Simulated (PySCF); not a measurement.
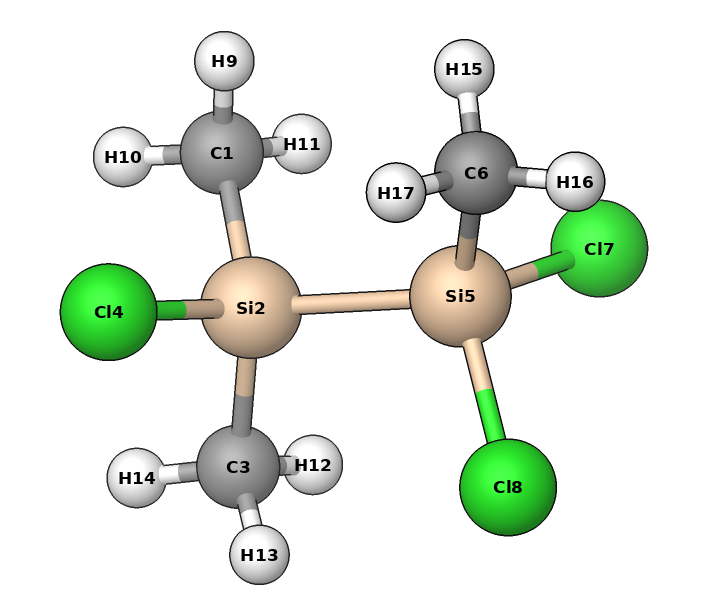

Numbered structure. The computed structure is the end point of a PBE0-D3(BJ)/def2-SVP optimisation. No frequency run is at hand to confirm it as a minimum.

List the bonds and their lengths.

```
   bond  length (Å)   order
 C1–Si2       1.869  single
  C1–H9       1.100  single
 C1–H10       1.101  single
 C1–H11       1.102  single
 Si2–C3       1.866  single
Si2–Cl4       2.095  single
Si2–Si5       2.333  single
 C3–H12       1.102  single
 C3–H13       1.100  single
 C3–H14       1.101  single
 Si5–C6       1.859  single
Si5–Cl7       2.087  single
Si5–Cl8       2.078  single
 C6–H15       1.101  single
 C6–H16       1.100  single
 C6–H17       1.101  single
```

The PBE0-D3(BJ)/def2-SVP geometry optimisation behind this (17 atoms in its input) took 6.6 min on one thread (processor not recorded).
